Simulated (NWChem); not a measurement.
**Single-point calculation, with input and output: Si₂NH₅O**

The run: single-point calculation of Si₂NH₅O. Method and program: CCSD(T)/def2-SVP, RHF (NWChem 7.3.0).

The geometry comes from this level: GFN2-xTB.

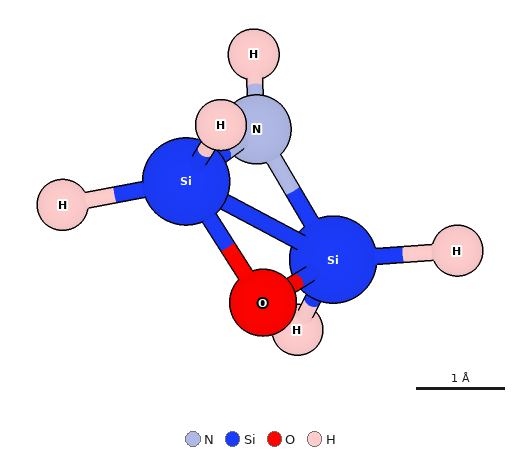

The input geometry (ball-and-stick view, seen at a tilt). Bond lengths as drawn: H–N 1.00 Å, H–Si 1.45 Å, N–Si 1.74 Å, O–Si 1.66 Å and Si–Si 2.49 Å.

Input
```
START calc
memory total 2200 mb
GEOMETRY units angstrom noautosym nocenter noautoz
N     -0.733740     0.378460    -0.561130
Si     0.954270     0.754990    -0.350250
O      0.966010    -0.491250     0.750680
Si    -0.634030    -0.918540     0.598540
H     -1.468020     0.754270    -1.131390
H      1.211230     2.018980     0.317440
H      1.791800     0.423750    -1.491200
H     -0.745980    -2.248940     0.024760
H     -1.341540    -0.671720     1.842540
END
BASIS "ao basis" spherical bse
* library def2-SVP
END
SCF
nopen 0
rhf
thresh 1e-08
maxiter 80
print low
END
CCSD
freeze core 12
maxiter 60
END
TASK ccsd(t) energy
```

Launched with:
```bash
nwchem calc.nw > calc.out
```

The program's output
```
Northwest Computational Chemistry Package (NWChem) 7.3.0
             --------------------------------------------------------

           Job information
           ---------------

    nwchem branch   = 7.3.0
    use scalapack   = T
    input           = calc.nw
    prefix          = calc.
    data base       = ./calc.db
    status          = startup
    nproc           =        1

           Memory information
           ------------------

    heap     =     72089598 doubles =      550.0 Mbytes
    stack    =     72089595 doubles =      550.0 Mbytes
    global   =    144179200 doubles =     1100.0 Mbytes (distinct from heap & stack)
    total    =    288358393 doubles =     2200.0 Mbytes
    verify   = yes
    hardfail = no

           Directory information
           ---------------------

  0 permanent = .
  0 scratch   = .

                                NWChem Input Module
                                -------------------

 Scaling coordinates for geometry "geometry" by  1.889725989
 (inverse scale =  0.529177249)

                             Geometry "geometry" -> ""
                             -------------------------

 Output coordinates in angstroms (scale by  1.889725989 to convert to a.u.)

  No.       Tag          Charge          X              Y              Z
 ---- ---------------- ---------- -------------- -------------- --------------
    1 N                    7.0000    -0.73374000     0.37846000    -0.56113000
    2 Si                  14.0000     0.95427000     0.75499000    -0.35025000
    3 O                    8.0000     0.96601000    -0.49125000     0.75068000
    4 Si                  14.0000    -0.63403000    -0.91854000     0.59854000
    5 H                    1.0000    -1.46802000     0.75427000    -1.13139000
    6 H                    1.0000     1.21123000     2.01898000     0.31744000
    7 H                    1.0000     1.79180000     0.42375000    -1.49120000
    8 H                    1.0000    -0.74598000    -2.24894000     0.02476000
    9 H                    1.0000    -1.34154000    -0.67172000     1.84254000

      Atomic Mass
      -----------

      N                 14.003070
      Si                27.976930
      O                 15.994910
      H                  1.007825

 Effective nuclear repulsion energy (a.u.)     238.5595214290

            Nuclear Dipole moment (a.u.)
            ----------------------------
        X                 Y               Z
 ---------------- ---------------- ----------------
    12.3262101920    -6.2250219680     9.6673468288

            XYZ format geometry
            -------------------
     9
 geometry
 N                    -0.73374000     0.37846000    -0.56113000
 Si                    0.95427000     0.75499000    -0.35025000
 O                     0.96601000    -0.49125000     0.75068000
 Si                   -0.63403000    -0.91854000     0.59854000
 H                    -1.46802000     0.75427000    -1.13139000
 H                     1.21123000     2.01898000     0.31744000
 H                     1.79180000     0.42375000    -1.49120000
 H                    -0.74598000    -2.24894000     0.02476000
 H                    -1.34154000    -0.67172000     1.84254000

 ==============================================================================
                                internuclear distances
 ------------------------------------------------------------------------------
       center one      |      center two      | atomic units |  angstroms
 ------------------------------------------------------------------------------
    2 Si               |   1 N                |     3.29248  |     1.74230
    3 O                |   2 Si               |     3.14246  |     1.66292
    4 Si               |   1 N                |     3.29322  |     1.74269
    4 Si               |   3 O                |     3.14277  |     1.66308
    5 H                |   1 N                |     1.89501  |     1.00279
    6 H                |   2 Si               |     2.74467  |     1.45241
    7 H                |   2 Si               |     2.74690  |     1.45360
    8 H                |   4 Si               |     2.74610  |     1.45318
    9 H                |   4 Si               |     2.74435  |     1.45225
 ------------------------------------------------------------------------------
                         number of included internuclear distances:          9
 ==============================================================================

 ==============================================================================
                                 internuclear angles
 ------------------------------------------------------------------------------
        center 1       |       center 2       |       center 3       |  degrees
 ------------------------------------------------------------------------------
    2 Si               |   1 N                |   4 Si               |    91.42
    2 Si               |   1 N                |   5 H                |   134.21
    4 Si               |   1 N                |   5 H                |   134.37
    1 N                |   2 Si               |   3 O                |    85.70
    1 N                |   2 Si               |   6 H                |   114.53
    1 N                |   2 Si               |   7 H                |   114.45
    3 O                |   2 Si               |   6 H                |   110.28
    3 O                |   2 Si               |   7 H                |   110.17
    6 H                |   2 Si               |   7 H                |   117.21
    2 Si               |   3 O                |   4 Si               |    97.19
    1 N                |   4 Si               |   3 O                |    85.68
    1 N                |   4 Si               |   8 H                |   114.47
    1 N                |   4 Si               |   9 H                |   114.56
    3 O                |   4 Si               |   8 H                |   110.21
    3 O                |   4 Si               |   9 H                |   110.28
    8 H                |   4 Si               |   9 H                |   117.15
 ------------------------------------------------------------------------------
                            number of included internuclear angles:         16
 ==============================================================================

 Summary of "ao basis" -> "" (spherical)
 ------------------------------------------------------------------------------
       Tag                 Description            Shells   Functions and Types
 ---------------- ------------------------------  ------  ---------------------
 *                          def2-SVP                  on all atoms

                      Basis "ao basis" -> "ao basis" (spherical)
                      -----
  [basis functions not shown]

 Summary of "ao basis" -> "ao basis" (spherical)
 ------------------------------------------------------------------------------
       Tag                 Description            Shells   Functions and Types
 ---------------- ------------------------------  ------  ---------------------
 N                          def2-SVP                 6       14   3s2p1d
 Si                         def2-SVP                 8       18   4s3p1d
 O                          def2-SVP                 6       14   3s2p1d
 H                          def2-SVP                 3        5   2s1p

                                 NWChem SCF Module
                                 -----------------

  ao basis        = "ao basis"
  functions       =    89
  atoms           =     9
  closed shells   =    24
  open shells     =     0
  charge          =   0.00
  wavefunction    = RHF
  input vectors   = atomic
  output vectors  = ./calc.movecs
  use symmetry    = F
  symmetry adapt  = F

 Forming initial guess at       0.1s

 Starting SCF solution at       0.6s

       Final RHF  results
       ------------------

         Total SCF energy =   -709.907015940169
      One-electron energy =  -1457.984454196748
      Two-electron energy =    509.517916827538
 Nuclear repulsion energy =    238.559521429041

        Time for solution =     21.7s

                   Four-Index Transformation
                   -------------------------
          Number of basis functions:             89
          Number of shells:                      43
          Number of occupied orbitals:           24
          Number of occ. correlated orbitals:    12
          Block length:                          16
          Superscript MO index range:     13 -   24
          Subscript MO index range:       13 -   89
          MO coefficients read from:  ./calc.movecs
          Number of operator matrices in core:  156
          Half-transformed integrals produced

     Pass:    1     Index range:   13  -   24     Time:      6.70
 ------------------------------------------
 MP2 Energy (coupled cluster initial guess)
 ------------------------------------------
 Reference energy:           -709.907015940169117
 MP2 Corr. energy:             -0.534830419420941
 Total MP2 energy:           -710.441846359590045

 ****************************************************************************
              the segmented parallel ccsd program:    1 nodes
 ****************************************************************************

 level of theory    ccsd(t)
 number of core        12
 number of occupied    12
 number of virtual     65
 number of deleted      0
 total functions       89
 number of shells      43
 basis label          566

   ***** ccsd parameters *****
   iprt   =     0
   convi  =  0.100E-05
   maxit  =    60
   mxvec  =     5
 memory            144167612
  Using  1 OpenMP thread(s) in CCSD
  Failed reading restart vector from ./calc.t2
  Using MP2 initial guess vector

 iter     correlation     delta       rms       T2     Non-T2      Main
             energy      energy      error      ampl     ampl      Block
                                                time     time      time
   1     -0.5547925270 -5.548D-01  5.349D-02    13.70     0.01    13.24
   2     -0.5697820079 -1.499D-02  1.161D-01    13.54     0.01    13.07
   3     -0.5718693431 -2.087D-03  1.928D-02    15.47     0.02    14.74
   4     -0.5736199705 -1.751D-03  9.849D-04    16.31     0.01    15.57
   5     -0.5738028163 -1.828D-04  2.470D-03    14.68     0.03    13.97
   6     -0.5737940756  8.741D-06  1.378D-04    15.50     0.01    15.00
   7     -0.5737927160  1.360D-06  4.243D-05    13.14     0.01    12.68
   8     -0.5737914804  1.236D-06  4.559D-06    14.62     0.02    14.13
   9     -0.5737906029  8.775D-07  7.831D-06    14.00     0.01    13.57
  10     -0.5737909081 -3.052D-07  3.532D-06    14.14     0.01    13.71
  11     -0.5737910767 -1.686D-07  6.458D-07    13.88     0.01    13.46
                  *************converged*************

 -----------
 CCSD Energy
 -----------
 Reference energy:            -709.907015940169117
 CCSD corr. energy:             -0.573791076724013
 Total CCSD energy:           -710.480807016893095

 --------------------------------
 Spin Component Scaled (SCS) CCSD
 --------------------------------
 Same spin contribution:                 -0.113557164007929
 Same spin scaling factor:                1.130000000000000
 Opposite spin contribution:             -0.460233912716084
 Opposite spin scaling fact.:             1.270000000000000
 SCS-CCSD correlation energy:            -0.712816664478387
 Total SCS-CCSD energy:                -710.619832604647513
 memory            144167612

*********triples calculation*********

nkpass=    1; nvpass=    1; memdrv=         275080; memtrn=         920482; memavail=      144166820
 memory available/node                      144166820
 total number of virtual orbitals        65
 number of virtuals per integral pass    65
 number of integral evaluations           1
 number of occupied per triples pass     12
 number of triples passes                 1

 commencing integral evaluation        1 at         165.91
  symmetry use  F
 commencing triples evaluation - blocking       1
 Time for integral evaluation pass     1       12.14
 Time for triples evaluation pass      1       22.44

 pseudo-e(mp4)  -0.15173170961020E-01
 pseudo-e(mp5)   0.80337960857102E-03
        e(t)    -0.14369791352449E-01

 --------------
 CCSD(T) Energy
 --------------
 Reference energy:                    -709.907015940169117

 CCSD corr. energy:                     -0.573791076724013
 T(CCSD) corr. energy:                  -0.015173170961020
 Total CCSD+T(CCSD) energy:           -710.495980187854116

 CCSD corr. energy:                     -0.573791076724013
 (T) corr. energy:                      -0.014369791352449
 Total CCSD(T) energy:                -710.495176808245560

 routine      calls  cpu(0)   cpu-min  cpu-ave  cpu-max   i/o
 aoccsd          1     0.04     0.04     0.04     0.04    0.00
 iterdrv         1     0.04     0.04     0.04     0.04    0.00
 pampt          11     0.30     0.30     0.30     0.30    0.00
 t2pm           11     0.78     0.78     0.78     0.78    0.00
 sxy            11     2.40     2.40     2.40     2.40    0.00
 ints      9728290   116.52   116.52   116.52   116.52    0.00
 t2eri       10406    23.72    23.72    23.72    23.72    0.00
 idx2        10406     4.90     4.90     4.90     4.90    0.00
 idx34          11     0.43     0.43     0.43     0.43    0.00
 ht2pm          11     0.74     0.74     0.74     0.74    0.00
 itm            11     4.01     4.01     4.01     4.01    0.00
 pdiis          11     0.11     0.11     0.11     0.11    0.00
 triples         1     0.00     0.00     0.00     0.00    0.00
 rdtrpo          1     0.03     0.03     0.03     0.03    0.00
 trpmos          1    12.14    12.14    12.14    12.14    0.00
 trpdrv          1     1.58     1.58     1.58     1.58    0.00
 dovvv      121680    12.36    12.36    12.36    12.36    0.00
 doooo      121680     3.07     3.07     3.07     3.07    0.00
 tengy      112320     5.13     5.13     5.13     5.13    0.00
 Total               188.30   188.30   188.30   188.30    0.00

 Task  times  cpu:      222.9s     wall:      222.9s
 Total times  cpu:      222.9s     wall:      222.9s
```

Key numbers

| quantity | value |
| --- | --- |
| outcome | converged |
| total energy | −710.495177 hartree |
| SCF energy | −709.907016 hartree |
| MP2 energy | −710.441846 hartree |
| CCSD energy | −710.480807 hartree |
| correlation energy | −0.588161 hartree |
| (T) correction | −0.014370 hartree |
| basis functions | 89 |
| hardware | 1 thread of Intel Xeon @ 2.50GHz (Skylake/Cascade Lake), 160 GiB of memory available, shared host |
| wall time | 3.7 min |
| peak memory | 0.25 GiB |
